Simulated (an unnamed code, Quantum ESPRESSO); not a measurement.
# honeycomb InP, 1 layer in an electric field, part 3 of 6

How does honeycomb InP, 1 layer respond to a gate-like field without added charge?

Quantum ESPRESSO 7.5; plane-wave DFT, RPBE, GBRV ultrasoft pseudopotentials made under PBE; geometry and cross-check by the unnamed code with PAW datasets.

So far. Step 3 (Self-consistent run: no field): The run needed 11 iterations to bring the estimated error under 1e-09 Ry; the largest force on any atom, held or free, is 0.04 eV/Å. Step 4 (Potential by pp.x): The vacuum is flat to 0.1 meV/Å, so its level is well defined. Inside the slab the curve depends on the local part of the pseudopotentials; only the vacuum level has a meaning of its own.

**5. Band structure: no field**

A bands run reads the converged density and follows the path given under K_POINTS.

f0.bands.in

```
&control
  prefix = 'f0.bands'
  outdir = './out'
  pseudo_dir = './pseudo'
  calculation = 'bands'
  tefield = .true.
  dipfield = .true.
/
&system
  ibrav = 0
  nat = 2
  ntyp = 2
  ecutwfc = 40
  ecutrho = 200
  input_dft = 'rpbe'
  occupations = 'smearing'
  smearing = 'fd'
  degauss = 0.004
  edir = 3
  emaxpos = 0.97
  eopreg = 0.04
  eamp = 0.0
  nbnd = 15
/
&electrons
  conv_thr = 1e-07
  mixing_beta = 0.4
  electron_maxstep = 120
  mixing_mode = 'local-TF'
/
ATOMIC_SPECIES
  P   30.9738  p_pbe_v1.5.uspp.F.UPF
  In  114.8180  in_pbe_v1.4.uspp.F.UPF
CELL_PARAMETERS angstrom
  4.22032262281796 0.00000000000000 -0.00000000000000
  -2.11016131140898 3.65490660352653 -0.00000000000000
  -0.00000000000000 -0.00000000000000 17.50000000000000
ATOMIC_POSITIONS crystal
  P   0.666666666667 0.333333333333 0.485775125302
  In  0.333333333333 0.666666666667 0.514224874698
K_POINTS crystal_b
4
  0.0000000000 0.0000000000 0.0000000000 14
  0.5000000000 0.0000000000 0.0000000000 14
  0.3333333333 0.3333333333 0.0000000000 14
  0.0000000000 0.0000000000 0.0000000000 1
```

Started as:

```sh
$ cp -r out/f0.save out/f0.bands.save
$ cp out/f0.xml out/f0.bands.xml
$ OMP_NUM_THREADS=1 mpirun -n 2 pw.x -nk 2 -in f0.bands.in > f0.bands.out
```

Log:

```text
[banner, memory and clock lines left out]
Program PWSCF v.7.5 starts

          URL

     Presently no symmetry can be used with electric field

     IMPORTANT: XC functional enforced from input :
     Exchange-correlation= RPBE
                           (   1   4  44   4   0   0   0)
     Any further DFT definition will be discarded
     Please, verify this is what you really want

     Atomic positions and unit cell read from directory:
     ./out/f0.bands.save/

     G-vector sticks info

     bravais-lattice index     =            0
     lattice parameter (alat)  =       7.9753  a.u.
     unit-cell volume          =    1821.6150 (a.u.)^3
     number of atoms/cell      =            2
     number of atomic types    =            2
     number of electrons       =        18.00
     number of Kohn-Sham states=           15
     kinetic-energy cutoff     =      40.0000  Ry
     charge density cutoff     =     200.0000  Ry
     Exchange-correlation= RPBE
                           (   1   4  44   4   0   0   0)

     celldm(1)=   7.975254  celldm(2)=   0.000000  celldm(3)=   0.000000
     celldm(4)=   0.000000  celldm(5)=   0.000000  celldm(6)=   0.000000

     crystal axes: (cart. coord. in units of alat)
               a(1) = (   1.000000   0.000000  -0.000000 )
               a(2) = (  -0.500000   0.866025  -0.000000 )
               a(3) = (  -0.000000  -0.000000   4.146602 )

     reciprocal axes: (cart. coord. in units 2 pi/alat)
               b(1) = (  1.000000  0.577350  0.000000 )
               b(2) = (  0.000000  1.154701  0.000000 )
               b(3) = (  0.000000  0.000000  0.241161 )

     PseudoPot. # 1 for P  read from file:
     ./pseudo/p_pbe_v1.5.uspp.F.UPF
     Pseudo is Ultrasoft + core correction, Zval =  5.0
     Generated by new atomic code, or converted to UPF format
     Using radial grid of  903 points,  6 beta functions with:
                l(1) =   0
                l(2) =   0
                l(3) =   1
                l(4) =   1
                l(5) =   2
                l(6) =   2
     Q(r) pseudized with  8 coefficients,  rinner =    1.300   1.300   1.300
                                                       1.300   1.300

     PseudoPot. # 2 for In read from file:
     ./pseudo/in_pbe_v1.4.uspp.F.UPF
     Pseudo is Ultrasoft + core correction, Zval = 13.0
     Generated by new atomic code, or converted to UPF format
     Using radial grid of  889 points,  6 beta functions with:
                l(1) =   0
                l(2) =   0
                l(3) =   1
                l(4) =   1
                l(5) =   2
                l(6) =   2
     Q(r) pseudized with  6 coefficients,  rinner =    1.400   1.400   1.400
                                                       1.400   1.400

     atomic species   valence    mass     pseudopotential
     P                 5.00    30.97380     P ( 1.00)
     In               13.00   114.81800     In( 1.00)

     No symmetry found

   Cartesian axes

     site n.     atom                  positions (alat units)
         1        P      tau(   1) = (   0.5000000   0.2886751   2.0143163  )
         2        In     tau(   2) = (  -0.0000000   0.5773503   2.1322861  )

     number of k points=    43  Fermi-Dirac smearing, width (Ry)=  0.0040
                       cart. coord. in units 2pi/alat
        k(    1) = (   0.0000000   0.0000000   0.0000000), wk =   0.0465116
        k(    2) = (   0.0357143   0.0206197   0.0000000), wk =   0.0465116
        k(    3) = (   0.0714286   0.0412393   0.0000000), wk =   0.0465116
        k(    4) = (   0.1071429   0.0618590   0.0000000), wk =   0.0465116
        k(    5) = (   0.1428571   0.0824786   0.0000000), wk =   0.0465116
        k(    6) = (   0.1785714   0.1030983   0.0000000), wk =   0.0465116
        k(    7) = (   0.2142857   0.1237179   0.0000000), wk =   0.0465116
        k(    8) = (   0.2500000   0.1443376   0.0000000), wk =   0.0465116
        k(    9) = (   0.2857143   0.1649572   0.0000000), wk =   0.0465116
        k(   10) = (   0.3214286   0.1855769   0.0000000), wk =   0.0465116
        k(   11) = (   0.3571429   0.2061965   0.0000000), wk =   0.0465116
        k(   12) = (   0.3928571   0.2268162   0.0000000), wk =   0.0465116
        k(   13) = (   0.4285714   0.2474358   0.0000000), wk =   0.0465116
        k(   14) = (   0.4642857   0.2680555   0.0000000), wk =   0.0465116
        k(   15) = (   0.5000000   0.2886751   0.0000000), wk =   0.0465116
        k(   16) = (   0.4880952   0.3092948   0.0000000), wk =   0.0465116
        k(   17) = (   0.4761905   0.3299144   0.0000000), wk =   0.0465116
        k(   18) = (   0.4642857   0.3505341   0.0000000), wk =   0.0465116
        k(   19) = (   0.4523810   0.3711537   0.0000000), wk =   0.0465116
        k(   20) = (   0.4404762   0.3917734   0.0000000), wk =   0.0465116
        k(   21) = (   0.4285714   0.4123930   0.0000000), wk =   0.0465116
        k(   22) = (   0.4166667   0.4330127   0.0000000), wk =   0.0465116
        k(   23) = (   0.4047619   0.4536324   0.0000000), wk =   0.0465116
        k(   24) = (   0.3928571   0.4742520   0.0000000), wk =   0.0465116
        k(   25) = (   0.3809524   0.4948717   0.0000000), wk =   0.0465116
        k(   26) = (   0.3690476   0.5154913   0.0000000), wk =   0.0465116
        k(   27) = (   0.3571429   0.5361110   0.0000000), wk =   0.0465116
        k(   28) = (   0.3452381   0.5567306   0.0000000), wk =   0.0465116
        k(   29) = (   0.3333333   0.5773503   0.0000000), wk =   0.0465116
        k(   30) = (   0.3095238   0.5361110   0.0000000), wk =   0.0465116
        k(   31) = (   0.2857143   0.4948717   0.0000000), wk =   0.0465116
        k(   32) = (   0.2619048   0.4536324   0.0000000), wk =   0.0465116
        k(   33) = (   0.2380952   0.4123930   0.0000000), wk =   0.0465116
        k(   34) = (   0.2142857   0.3711537   0.0000000), wk =   0.0465116
        k(   35) = (   0.1904762   0.3299144   0.0000000), wk =   0.0465116
        k(   36) = (   0.1666667   0.2886751   0.0000000), wk =   0.0465116
        k(   37) = (   0.1428571   0.2474358   0.0000000), wk =   0.0465116
        k(   38) = (   0.1190476   0.2061965   0.0000000), wk =   0.0465116
        k(   39) = (   0.0952381   0.1649572   0.0000000), wk =   0.0465116
        k(   40) = (   0.0714286   0.1237179   0.0000000), wk =   0.0465116
        k(   41) = (   0.0476190   0.0824786   0.0000000), wk =   0.0465116
        k(   42) = (   0.0238095   0.0412393   0.0000000), wk =   0.0465116
        k(   43) = (   0.0000000   0.0000000   0.0000000), wk =   0.0465116

     Dense  grid:    86843 G-vectors     FFT dimensions: (  36,  36, 150)

[...]
-3.3626  -0.7070   0.7824   1.9085   2.1687   2.4225   2.7760

          k = 0.1786 0.1031 0.0000 (  7756 PWs)   bands (ev):

   -16.9880 -16.8687 -16.8478 -16.7749 -16.7616 -12.6382  -5.3275  -4.1256
    -3.5013  -0.5156   0.8123   1.9383   2.2911   2.5647   3.0887

          k = 0.2143 0.1237 0.0000 (  7778 PWs)   bands (ev):

   -16.9856 -16.8707 -16.8439 -16.7770 -16.7580 -12.5278  -5.7181  -4.0793
    -3.6455  -0.4067   0.7870   2.0118   2.4451   2.7616   3.1638

          k = 0.2500 0.1443 0.0000 (  7750 PWs)   bands (ev):

   -16.9840 -16.8718 -16.8402 -16.7789 -16.7536 -12.4023  -6.1282  -3.9814
    -3.7875  -0.3708   0.7138   2.0910   2.6300   2.9936   3.3484

          k = 0.2857 0.1650 0.0000 (  7778 PWs)   bands (ev):

   -16.9834 -16.8723 -16.8371 -16.7810 -16.7488 -12.2652  -6.5300  -3.9210
    -3.8555  -0.3912   0.6054   2.1778   2.8428   3.2146   3.6695

          k = 0.3214 0.1856 0.0000 (  7796 PWs)   bands (ev):

   -16.9837 -16.8719 -16.8346 -16.7828 -16.7438 -12.1215  -6.9071  -4.0411
    -3.7146  -0.4504   0.4744   2.2938   3.0818   3.4341   4.0598

          k = 0.3571 0.2062 0.0000 (  7790 PWs)   bands (ev):

   -16.9847 -16.8709 -16.8326 -16.7843 -16.7388 -11.9784  -7.2465  -4.1440
    -3.5694  -0.5333   0.3373   2.4495   3.3466   3.6647   4.4091

          k = 0.3929 0.2268 0.0000 (  7798 PWs)   bands (ev):

   -16.9860 -16.8698 -16.8312 -16.7855 -16.7345 -11.8456  -7.5348  -4.2268
    -3.4313  -0.6263   0.2129   2.6422   3.6351   3.8908   4.5270

          k = 0.4286 0.2474 0.0000 (  7806 PWs)   bands (ev):

   -16.9872 -16.8687 -16.8303 -16.7863 -16.7313 -11.7355  -7.7574  -4.2873
    -3.3145  -0.7142   0.1164   2.8595   3.9265   4.0398   4.5003

          k = 0.4643 0.2681 0.0000 (  7798 PWs)   bands (ev):

   -16.9882 -16.8679 -16.8297 -16.7867 -16.7290 -11.6617  -7.8993  -4.3242
    -3.2348  -0.7786   0.0564   3.0703   3.9071   4.3005   4.6182

          k = 0.5000 0.2887 0.0000 (  7782 PWs)   bands (ev):

   -16.9884 -16.8676 -16.8295 -16.7868 -16.7283 -11.6356  -7.9482  -4.3366
    -3.2064  -0.8025   0.0362   3.1782   3.8177   4.5835   4.6995

          k = 0.4881 0.3093 0.0000 (  7798 PWs)   bands (ev):

   -16.9881 -16.8678 -16.8297 -16.7868 -16.7285 -11.6333  -7.9473  -4.3607
    -3.2008  -0.7926   0.0585   3.1799   3.8211   4.5635   4.6918

          k = 0.4762 0.3299 0.0000 (  7792 PWs)   bands (ev):

   -16.9871 -16.8681 -16.8299 -16.7866 -16.7289 -11.6263  -7.9448  -4.4294
    -3.1853  -0.7666   0.1265   3.1846   3.8310   4.4830   4.6811

          k = 0.4643 0.3505 0.0000 (  7794 PWs)   bands (ev):

   -16.9854 -16.8687 -16.8303 -16.7863 -16.7297 -11.6149  -7.9408  -4.5341
    -3.1624  -0.7331   0.2424   3.1907   3.8471   4.3474   4.6853

          k = 0.4524 0.3712 0.0000 (  7812 PWs)   bands (ev):

   -16.9832 -16.8695 -16.8310 -16.7859 -16.7309 -11.5994  -7.9359  -4.6637
    -3.1348  -0.7006   0.4056   3.1950   3.8675   4.1950   4.6978

          k = 0.4405 0.3918 0.0000 (  7798 PWs)   bands (ev):

   -16.9805 -16.8705 -16.8316 -16.7853 -16.7321 -11.5802  -7.9306  -4.8079
    -3.1041  -0.6740   0.6112   3.1918   3.8864   4.0572   4.7112

          k = 0.4286 0.4124 0.0000 (  7780 PWs)   bands (ev):

   -16.9774 -16.8716 -16.8322 -16.7847 -16.7335 -11.5580  -7.9257  -4.9574
    -3.0714  -0.6550   0.8508   3.1730   3.8708   3.9848   4.7210

          k = 0.4167 0.4330 0.0000 (  7792 PWs)   bands (ev):

   -16.9742 -16.8728 -16.8329 -16.7840 -16.7350 -11.5335  -7.9220  -5.1046
    -3.0375  -0.6433   1.1146   3.1304   3.8125   3.9984   4.7254

          k = 0.4048 0.4536 0.0000 (  7780 PWs)   bands (ev):

   -16.9710 -16.8741 -16.8335 -16.7833 -16.7366 -11.5076  -7.9203  -5.2429
    -3.0032  -0.6379   1.3921   3.0634   3.7763   4.0358   4.7268

          k = 0.3929 0.4743 0.0000 (  7780 PWs)   bands (ev):

   -16.9679 -16.8753 -16.8341 -16.7826 -16.7381 -11.4815  -7.9213  -5.3670
    -2.9696  -0.6381   1.6717   2.9813   3.7678   4.0835   4.7320

          k = 0.3810 0.4949 0.0000 (  7808 PWs)   bands (ev):

   -16.9652 -16.8764 -16.8347 -16.7821 -16.7395 -11.4565  -7.9251  -5.4726
    -2.9380  -0.6425   1.9399   2.8962   3.7756   4.1445   4.7503

          k = 0.3690 0.5155 0.0000 (  7808 PWs)   bands (ev):

   -16.9630 -16.8773 -16.8351 -16.7815 -16.7406 -11.4341  -7.9315  -5.5565
    -2.9099  -0.6499   2.1802   2.8163   3.7925   4.2254   4.7868

          k = 0.3571 0.5361 0.0000 (  7802 PWs)   bands (ev):

   -16.9613 -16.8779 -16.8354 -16.7811 -16.7414 -11.4160  -7.9391  -5.6168
    -2.8872  -0.6582   2.3754   2.7445   3.8183   4.3287   4.8284

          k = 0.3452 0.5567 0.0000 (  7794 PWs)   bands (ev):

   -16.9604 -16.8782 -16.8356 -16.7808 -16.7419 -11.4039  -7.9459  -5.6526
    -2.8721  -0.6653   2.5145   2.6790   3.8511   4.4384   4.7889

          k = 0.3333 0.5774 0.0000 (  7782 PWs)   bands (ev):

   -16.9600 -16.8784 -16.8356 -16.7807 -16.7420 -11.3995  -7.9489  -5.6643
    -2.8666  -0.6682   2.5870   2.6291   3.8705   4.4896   4.7463

          k = 0.3095 0.5361 0.0000 (  7794 PWs)   bands (ev):

   -16.9611 -16.8781 -16.8354 -16.7810 -16.7415 -11.4198  -7.9299  -5.6208
    -2.8917  -0.6512   2.4421   2.7126   3.7416   4.4447   4.6185

          k = 0.2857 0.4949 0.0000 (  7794 PWs)   bands (ev):

   -16.9637 -16.8777 -16.8349 -16.7817 -16.7406 -11.4847  -7.8563  -5.5015
    -2.9710  -0.5911   2.2390   2.7717   3.4857   4.0940   4.6699

          k = 0.2619 0.4536 0.0000 (  7812 PWs)   bands (ev):

   -16.9669 -16.8775 -16.8343 -16.7824 -16.7400 -11.5936  -7.7120  -5.3231
    -3.1002  -0.4860   2.0187   2.7072   3.3675   3.6967   4.3917

          k = 0.2381 0.4124 0.0000 (  7806 PWs)   bands (ev):

   -16.9702 -16.8774 -16.8339 -16.7827 -16.7406 -11.7375  -7.4934  -5.1006
    -3.2652  -0.3496   1.8012   2.4851   3.2881   3.4907   4.0471

          k = 0.2143 0.3712 0.0000 (  7808 PWs)   bands (ev):

   -16.9732 -16.8773 -16.8341 -16.7824 -16.7426 -11.9033  -7.2056  -4.8466
    -3.4491  -0.2077   1.5988   2.2347   2.9765   3.5001   3.7913

          k = 0.1905 0.3299 0.0000 (  7802 PWs)   bands (ev):

   -16.9760 -16.8769 -16.8352 -16.7815 -16.7460 -12.0777  -6.8582  -4.5730
    -3.6358  -0.0960   1.4202   2.0200   2.7060   3.2855   3.5621

          k = 0.1667 0.2887 0.0000 (  7806 PWs)   bands (ev):

   -16.9788 -16.8758 -16.8373 -16.7801 -16.7504 -12.2496  -6.4624  -4.2918
    -3.8111  -0.0548   1.2688   1.8670   2.4956   3.0365   3.3371

          k = 0.1429 0.2474 0.0000 (  7776 PWs)   bands (ev):

   -16.9818 -16.8738 -16.8405 -16.7782 -16.7550 -12.4103  -6.0322  -4.0299
    -3.9470  -0.1118   1.1354   1.7887   2.3450   2.8142   3.1631

          k = 0.1190 0.2062 0.0000 (  7778 PWs)   bands (ev):

   -16.9853 -16.8713 -16.8446 -16.7762 -16.7593 -12.5538  -5.5891  -4.0811
    -3.7434  -0.2678   1.0059   1.7807   2.2366   2.6270   3.0563

          k = 0.0952 0.1650 0.0000 (  7746 PWs)   bands (ev):

   -16.9888 -16.8682 -16.8491 -16.7739 -16.7629 -12.6756  -5.1797  -4.1067
    -3.5107  -0.5089   0.8786   1.8261   2.1461   2.4749   2.9713

          k = 0.0714 0.1237 0.0000 (  7734 PWs)   bands (ev):

   -16.9924 -16.8651 -16.8534 -16.7720 -16.7657 -12.7728  -4.9029  -3.9623
    -3.3169  -0.8220   0.7633   1.9075   2.0654   2.3559   2.6701

          k = 0.0476 0.0825 0.0000 (  7696 PWs)   bands (ev):

   -16.9953 -16.8624 -16.8569 -16.7704 -16.7676 -12.8434  -4.8034  -3.6241
    -3.1723  -1.1869   0.6715   1.9817   2.0233   2.2686   2.3799

          k = 0.0238 0.0412 0.0000 (  7664 PWs)   bands (ev):

   -16.9973 -16.8606 -16.8591 -16.7694 -16.7686 -12.8862  -4.7858  -3.2439
    -3.0833  -1.5449   0.6127   1.9484   2.1003   2.2035   2.2105

          k = 0.0000 0.0000 0.0000 (  7687 PWs)   bands (ev):

   -16.9981 -16.8600 -16.8600 -16.7691 -16.7691 -12.9005  -4.7851  -3.0533
    -3.0533  -1.7240   0.5925   1.9329   2.1459   2.1459   2.1791

     XML data file, pseudopotentials, collected wavefunctions

Note: The following floating-point exceptions are signalling: IEEE_UNDERFLOW_FLAG
Note: The following floating-point exceptions are signalling: IEEE_UNDERFLOW_FLAG
[key lines of the parts left out:]
Dipole field          0.0012 Ry au,
```

Band numbers count within the set of bands kept for display. Electronic bands along the path, in eV, zero at the highest filled level of the SCF mesh; v1 is the highest filled band, c1 the lowest empty one:

```csv
point,v3,v2,v1,c1,c2,c3,c4
Γ,-1.92,-0.19,-0.19,1.14,3.46,4.80,5.01
M,-5.08,-1.47,-0.34,2.06,2.90,6.04,6.68
K,-5.08,-2.80,0.00,2.20,5.45,5.50,6.74
Γ,-1.92,-0.19,-0.19,1.14,3.46,4.80,5.01
```

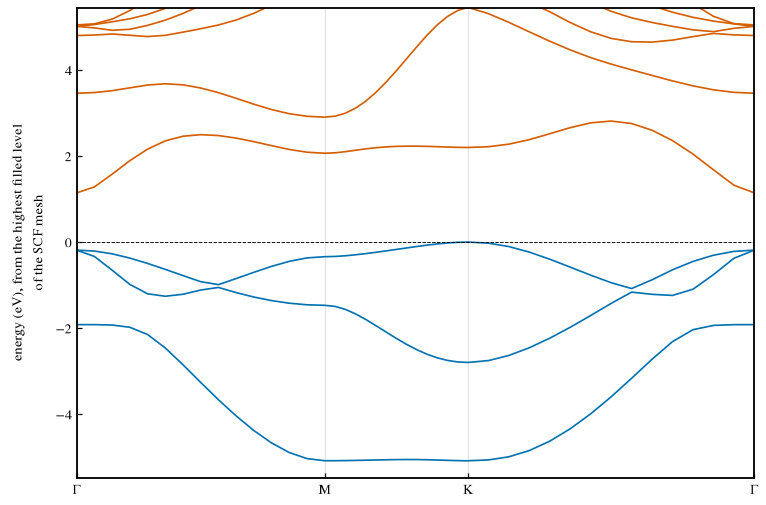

Electronic bands along the path; lines of filled and empty bands in two colours.

Along this path the valence top lies at K and the conduction bottom at Γ.

**6. Ground state: field 0.1 V/Å**

eamp is the field in Hartree atomic units (1 a.u. = 51.42 V/Å). With dipfield on, it is the field in the vacuum beside an isolated sheet. The run starts from the density of the one before.

f1.in

```
&control
  prefix = 'f1'
  outdir = './out'
  pseudo_dir = './pseudo'
  calculation = 'scf'
  tprnfor = .true.
  tefield = .true.
  dipfield = .true.
/
&system
  ibrav = 0
  nat = 2
  ntyp = 2
  ecutwfc = 40
  ecutrho = 200
  input_dft = 'rpbe'
  occupations = 'smearing'
  smearing = 'fd'
  degauss = 0.004
  edir = 3
  emaxpos = 0.97
  eopreg = 0.04
  eamp = 0.00194469
/
&electrons
  conv_thr = 1e-09
  mixing_beta = 0.4
  electron_maxstep = 120
  mixing_mode = 'plain'
  startingpot = 'file'
/
ATOMIC_SPECIES
  P   30.9738  p_pbe_v1.5.uspp.F.UPF
  In  114.8180  in_pbe_v1.4.uspp.F.UPF
CELL_PARAMETERS angstrom
  4.22032262281796 0.00000000000000 -0.00000000000000
  -2.11016131140898 3.65490660352653 -0.00000000000000
  -0.00000000000000 -0.00000000000000 17.50000000000000
ATOMIC_POSITIONS crystal
  P   0.666666666667 0.333333333333 0.485775125302
  In  0.333333333333 0.666666666667 0.514224874698
K_POINTS automatic
  6 6 1 0 0 0
```

Started as:

```sh
$ cp -r out/f0.save out/f1.save
$ OMP_NUM_THREADS=1 mpirun -n 2 pw.x -nk 2 -in f1.in > f1.out
```

Log:

```text
[banner, memory and clock lines left out]
Program PWSCF v.7.5 starts
[...]
number of electrons       =        18.00
     number of Kohn-Sham states=           13
     kinetic-energy cutoff     =      40.0000  Ry
     charge density cutoff     =     200.0000  Ry
[...]
number of k points=    20  Fermi-Dirac smearing, width (Ry)=  0.0040
[...]
Dense  grid:    86843 G-vectors     FFT dimensions: (  36,  36, 150)
[...]
The initial density is read from file :
[...]
negative rho (up, down):  2.147E-04 0.000E+00
[...]
Starting wfcs are   13 randomized atomic wfcs
[...]
negative rho (up, down):  2.152E-04 0.000E+00
[...]
estimated scf accuracy    <       0.00160579 Ry
[...]
negative rho (up, down):  2.147E-04 0.000E+00
[...]
estimated scf accuracy    <       0.00126901 Ry
[...]
negative rho (up, down):  2.151E-04 0.000E+00
[...]
estimated scf accuracy    <       0.00000489 Ry
[...]
negative rho (up, down):  2.153E-04 0.000E+00
[...]
estimated scf accuracy    <       0.00000098 Ry
[...]
negative rho (up, down):  2.153E-04 0.000E+00
[...]
estimated scf accuracy    <       0.00000002 Ry
[...]
negative rho (up, down):  2.153E-04 0.000E+00
[...]
estimated scf accuracy    <          2.9E-09 Ry
[...]
negative rho (up, down):  2.152E-04 0.000E+00
[...]
Computed dipole along edir(3) :
        Dipole                0.2226 Ry au,          0.5657 Debye
        Dipole field          0.0015 Ry au,
        E field amplitude [Ha a.u.]:  1.9447E-03
        Potential amp.        0.0260 Ry
        Total length         31.7474 bohr
[...]
the Fermi energy is    -2.2582 ev
!    total energy              =    -149.06601259 Ry
     estimated scf accuracy    <          5.4E-10 Ry
     smearing contrib. (-TS)   =      -0.00000021 Ry
     internal energy E=F+TS    =    -149.06601238 Ry
[...]
one-electron contribution =    -370.34584878 Ry
     hartree contribution      =     191.12729682 Ry
     xc contribution           =     -43.74306627 Ry
     ewald contribution        =      73.89612977 Ry
     electric field correction =      -0.00052392 Ry
     convergence has been achieved in   7 iterations
     negative rho (up, down):  2.152E-04 0.000E+00
[...]
Total force =     0.002902     Total SCF correction =     0.000123
[...]
```

This step gave:

- free energy: -2028.1464 eV
- Fermi energy: -2.258 eV
- dipole along the normal: 0.1178 e·Å
- valence top, on the run's zero: -2.849 eV
- conduction bottom, on the run's zero: -1.709 eV
- gap by band count: 1.140 eV

The dipole goes from 0.0903 to 0.1178 e Å, 0.2744 e Å per V/Å.

**7. Electrostatic potential**

f1.pot.in

```
&inputpp
  prefix = 'f1'
  outdir = './out'
  filplot = 'f1.pot.dat'
  plot_num = 11
/
```

Started as:

```sh
$ OMP_NUM_THREADS=1 mpirun -n 2 pp.x -in f1.pot.in > f1.pot.out
```

Read from the output:

| Property | Result |
| --- | --- |
| slope of the potential above | 0.1001 eV/Å |
| upper vacuum line continued to the top atoms, over the valence top | 4.373 eV |
| slope of the potential below | 0.09995 eV/Å |
| lower vacuum line continued to the bottom atoms, over the valence top | 5.705 eV |

The slope in the vacuum is 0.100 eV/Å for an applied 0.10 V/Å, as it should be.

(Continued in part 4 of 6.)

[Logs are printed without paths, hosts, clocks, repeated set-up lines and the standing remarks that a program may print on its own settings, such as how far it seeks lower states.]

[Hosts, paths, dates, database ids (printed as entryN), source tags and the programs' standing remarks are cut or masked in the printed files.]

[Maps of the electrostatic potential energy from the unnamed code leave out the sawtooth potential of an applied field or a dipole correction, so their vacuum need not be flat; planar profiles and work functions include it.]
